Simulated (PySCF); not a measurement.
```xyz
5
charge 0, multiplicity 1
Si    1.1758    0.4094    0.6737
H     0.5099    0.0473   -0.6028
H     2.5703    0.8390    0.3993
H     1.1894   -0.7690    1.5770
H     0.4339    1.5203    1.3219
```

Describe the molecule in this file.

It has 5 atoms: 1 silicon and 4 hydrogen (SiH4). This geometry has Td symmetry. Coordination: 1 Si tetrahedral.

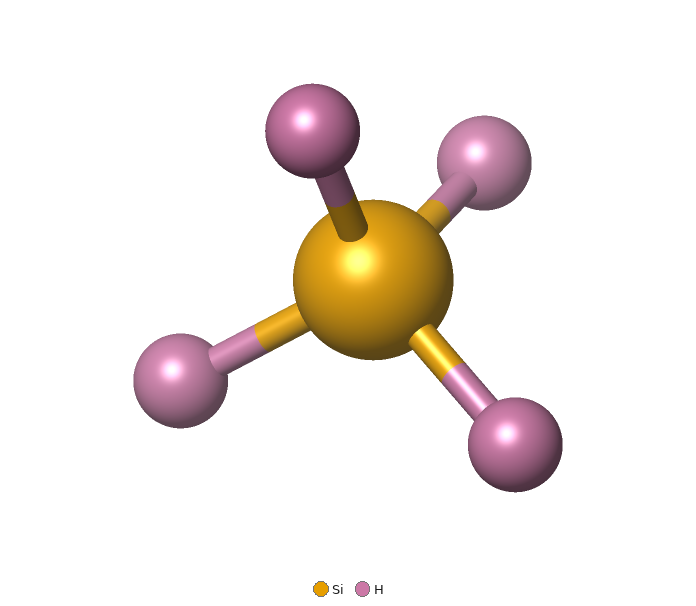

Source: calculation with PySCF.

The PBE-D4/def2-TZVPP run behind this (5 atoms in its input) took 2.1 s on 4 threads of Arm Neoverse V1. The host was shared with other jobs.
